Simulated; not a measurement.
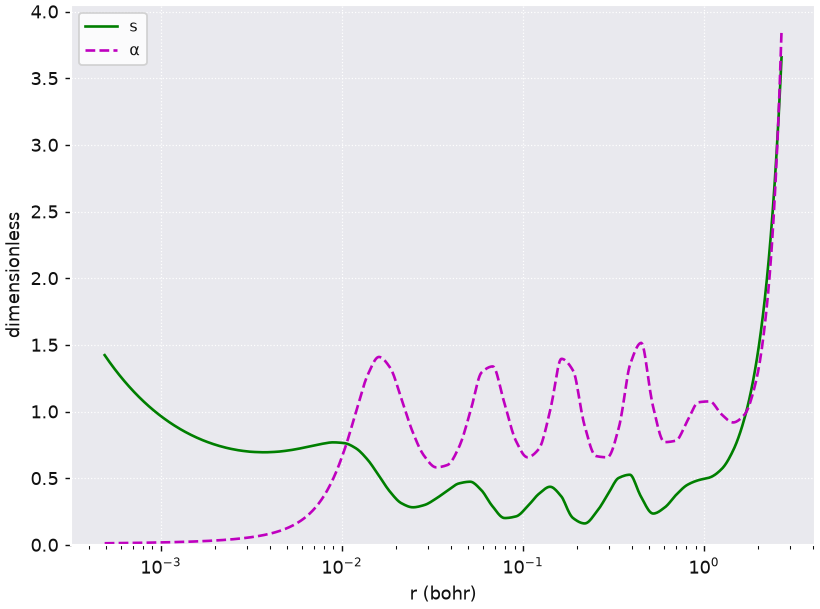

The No⁴⁺ ion; electrons: [Rn] 5f12 (high spin). The calculation used the in-house radial solver at this level: scalar-relativistic Kohn-Sham, PBEsol, spin-polarised, spherical densities, point nucleus.

The plot shows the reduced density gradient s and the kinetic indicator α = (τ − τW)/τunif, the ingredients of GGAs and meta-GGAs.

### Describe it and give its main numbers.

s starts near 1.42 at the inner end, has maxima between the shells at r = 0.0090 bohr (0.77), 0.051 bohr (0.47), 0.14 bohr (0.44) and 0.39 bohr (0.53), and grows in the tail, to 3.7 at 2.7 bohr. α peaks at r = 0.016 bohr (1.4), 0.068 bohr (1.3), 0.16 bohr (1.4), 0.45 bohr (1.5) and 1.1 bohr (1.1), where shells overlap, and is small where one s orbital dominates. In the tail α rises again, to 3.9 at the end, as it does where the highest occupied level has l > 0.

The run behind this took 0.49 s of wall time on one thread (processor not recorded).
